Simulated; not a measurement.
## Run report: SiC, single-point calculation

SiC (F-43m, 2 atoms in the cell), set up with DFT, PBE, plane waves, PAW.

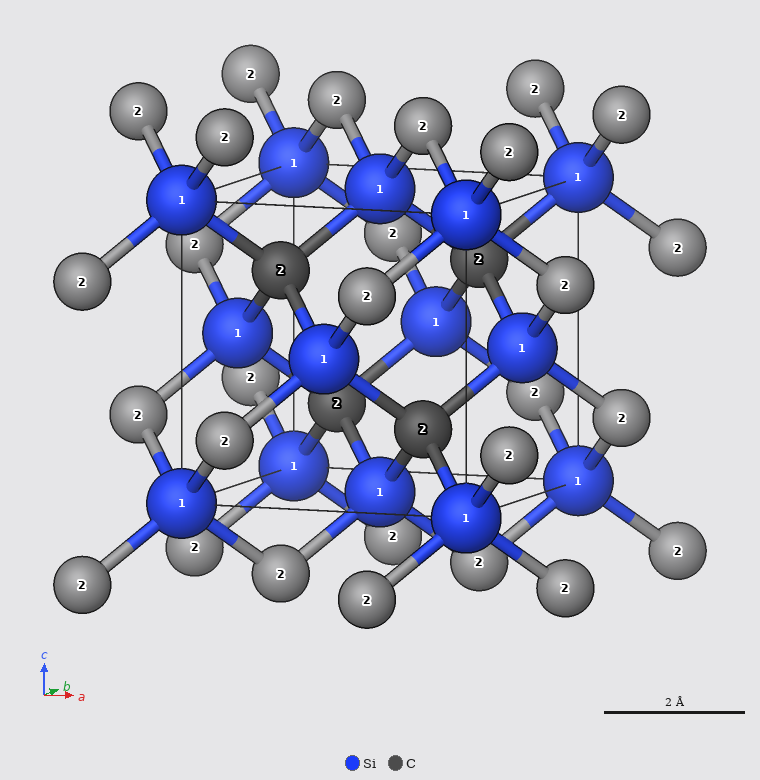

Figure 1. The structure (ball-and-stick view of the cell 4 times as large as that of the calculation, set on its symmetry axes, seen slightly off an axis; neighbours outside the cell are drawn fainter; atoms are numbered from 1 in the order of the input). Near neighbours in the crystal (not all of them lie inside the picture): Si has 4 C at 1.90 Å; C has 4 Si at 1.90 Å.

## The input
```yaml
crystal:
  lattice:
    - [0.0, 2.1898574282, 2.1898574282]
    - [2.1898574282, 0.0, 2.1898574282]
    - [2.1898574282, 2.1898574282, 0.0]
  atoms:
    - { symbol: Si, position: [0.0, 0.0, 0.0] }
    - { symbol: C, position: [0.25, 0.25, 0.25] }
kpoints:
  mp_grid: { grid: [15, 15, 15] }
  band_path:
    path:
      - [0.0, 0.0, 0.0]
      - [-0.5, -0.5, 0.0]
      - [-0.375, -0.375, 0.25]
      - [-0.375, 0.0, 0.375]
      - [0.0, 0.0, 0.0]
      - [0.0, 0.0, 0.5]
      - [-0.5, -0.25, 0.25]
      - [-0.5, -0.5, 0.0]
    npoints: 8
scf:
  occupations: { method: fermi_dirac, width: 0.05 }
  mixing: { algorithm: broyden, beta: 1.5, ndim: 1, preconditioner: none }
  max_iter: 80
hamiltonian:
  xc: pbe
  pseudopotentials: { kind: paw }
output:
  forces: true
  stress: true
  eigenvalues: true
  populations: true
```

Machine: 1 thread of Intel Xeon (Sapphire Rapids), 64 GiB of memory available, shared host.

Command:
```bash
dft run input.yaml --threads 1 --pin off --max-ram 2048MiB --backend cpu --events-out ev --progress --plain --runs-dir out
```

## What the program printed
```
Error: invalid value for `scf.mixing.beta`: must be finite and in (0, 1]; got 1.5
```

## Outcome

```tsv
quantity	value
outcome	refused by the program
space group (tolerance 0.01 Å)	F-43m (216)
```

## What went wrong

The input was spoiled on purpose: mixing far too strong (`scf.mixing`). Undamped mixing lets the charge slosh. The program refused the input: “invalid value for `scf.mixing.beta`: must be finite and in (0, 1]; got 1.5”

Timing: the run behind this (2 atoms in its input) lasted 0.02 s of wall time on one thread of Intel Xeon Platinum 8488C (Sapphire Rapids). The machine was shared with other jobs. The program was a development build.
